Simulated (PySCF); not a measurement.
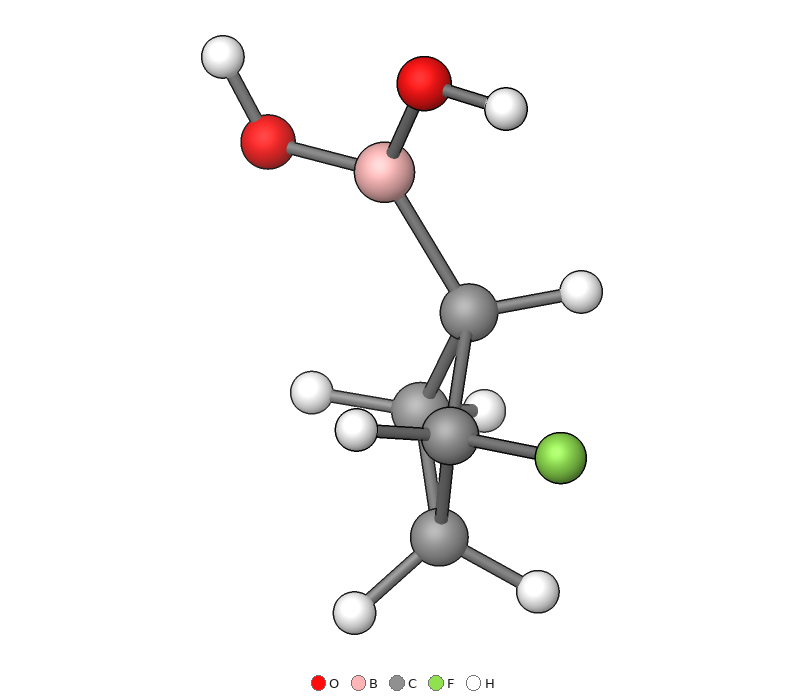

The computed structure is the end point of a GFN2-xTB optimisation. No frequency run is at hand to confirm it as a minimum. Level of theory: PBE0/def2-SVPD, gas phase (PySCF 2.14.0). Excitations: vertical, linear response.

### Estimate the HOMO energy (Kohn–Sham orbital).

−8.21 eV.

### Estimate the lowest vertical singlet excitation.

7.25 eV.

### Estimate the LUMO energy (Kohn–Sham orbital).

0.06 eV.

### What is the mean static polarisability?

66.5 bohr³.

The geometry is semi-empirical. Around B such bond lengths and angles can be off by a tenth of an ångström or more and by several degrees, and values that hang on the shape move with them.

Cost: the TDDFT PBE0/def2-SVPD run behind this (16 atoms in its input) took 51 s of wall time on one thread (processor not recorded).
